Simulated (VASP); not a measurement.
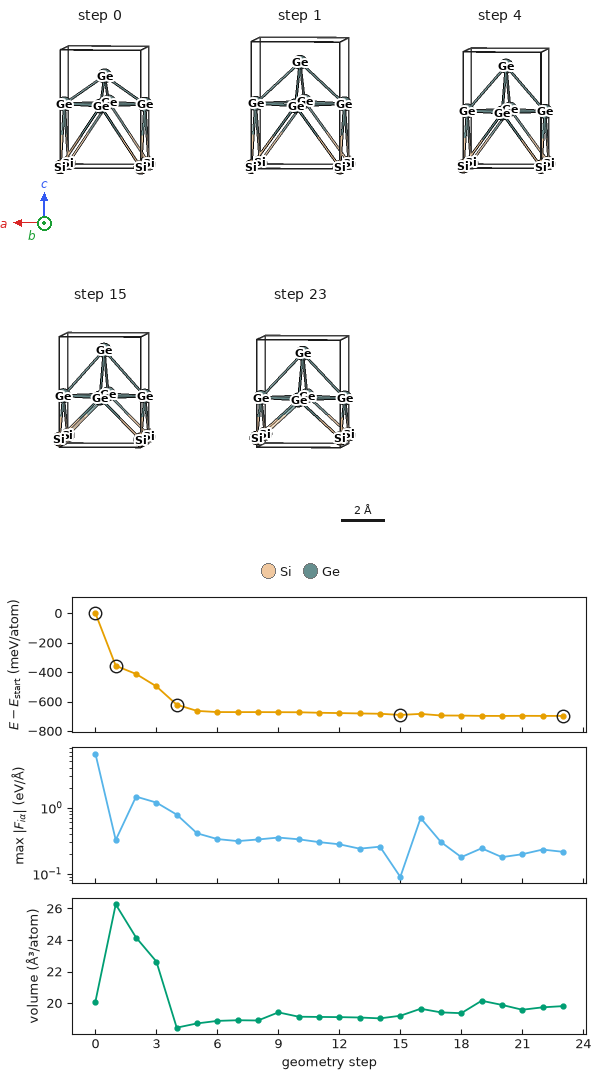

Frames of a relaxation of solid SiGe3 (a generated structure, set up in P4mm), marked on the history of the run. Style: ball-and-stick. Shown: the cell of the calculation, from a free direction.

The run lets cell and atoms move.

Method: VASP 6.6.1, Kohn-Sham DFT of a periodic cell, PBE, VASP PAW PBE potentials, recommended.

The input:
```
SYSTEM = SiGe3
PREC = Normal
ENCUT = 520
EDIFF = 1E-4
ISMEAR = 0
SIGMA = 0.15
LREAL = .FALSE.
LASPH = .TRUE.
NELM = 60
ALGO = Fast
ISIF = 3
LWAVE = .FALSE.
LCHARG = .FALSE.
GGA = PE
IBRION = 2
NSW = 24
EDIFFG = -0.08
```

Command:
```bash
cat potpaw_PBE.64/Si/POTCAR potpaw_PBE.64/Ge_d/POTCAR > POTCAR
mpirun -np 1 vasp_std > vasp.out
```

> What happens along the run?

The relaxation stopped without meeting its thresholds, so the last structure isn't shown to be converged. After 23 geometry steps the energy has fallen by 697 meV per atom. Largest force component: 6.6 eV/Å at the start, 0.22 eV/Å at the end. The pressure goes from 15.44 to −0.63 GPa. The atom that moves furthest relative to the cell is a Ge atom (0.46 Å along +c). By element the largest moves are Ge 0.46 Å, Si 0.39 Å. The drawn cell changes as follows: a = b 3.802 → 3.958 Å (+4.1 %), c 5.560 → 5.058 Å (−9.0 %); the volume changes by −1.4 %. Some distances before and after: Ge–Si 3.449 → 2.675 Å, Ge–Ge 2.318 → 2.882 Å, Ge–Si 3.288 → 3.812 Å, Ge–Ge 2.689 → 2.799 Å. Bond angles that change, for instance: Ge–Ge–Ge 110.2° → 86.7°, Ge–Ge–Ge 70.9° → 58.1°, Ge–Ge–Ge 125.4° → 119.0°. The space group stays P4mm (No. 99). From step 0 to 1: a Ge atom moves most (0.34 Å), volume +30.7 %, energy −357 meV per atom. From step 1 to 4: a Ge atom moves most (0.22 Å), volume −29.8 %, energy −264 meV per atom. From step 4 to 15: the Si atom moves most (0.30 Å), volume +4.1 %, energy −69.6 meV per atom. From step 15 to 23: the Si atom moves most (0.08 Å), volume +3.2 %, energy −6.7 meV per atom.

```tsv
step	E − E(0), meV/atom	largest force component, eV/Å	pressure, GPa	volume, Å³/atom
0	0.00	6.5631	15.44	20.093
1	-356.95	0.3253	-8.18	26.260
2	-412.55	1.4720	-3.89	24.158
3	-496.76	1.1969	-4.18	22.634
4	-621.14	0.7870	4.47	18.442
5	-663.39	0.4106	1.42	18.711
6	-671.18	0.3361	1.76	18.871
7	-671.56	0.3131	-0.56	18.913
8	-671.48	0.3315	1.36	18.897
9	-672.03	0.3543	-1.08	19.412
10	-672.57	0.3334	-0.96	19.136
11	-675.97	0.3023	-0.39	19.123
12	-678.10	0.2803	-0.27	19.111
13	-680.65	0.2407	-0.11	19.086
14	-682.68	0.2580	0.28	19.032
15	-690.78	0.0900	1.13	19.197
16	-683.62	0.6989	1.80	19.641
17	-694.53	0.3027	0.77	19.411
18	-695.11	0.1793	0.76	19.361
19	-697.18	0.2438	-1.55	20.148
20	-697.47	0.1792	-2.91	19.885
21	-696.74	0.1984	0.31	19.577
22	-697.31	0.2333	0.91	19.731
23	-697.43	0.2157	-0.63	19.808
```

The PBE cell relaxation behind this (4 atoms in its input) lasted 5 min of wall time on one MPI rank of Intel Xeon Platinum 8488C (Sapphire Rapids). The host was shared with other jobs.
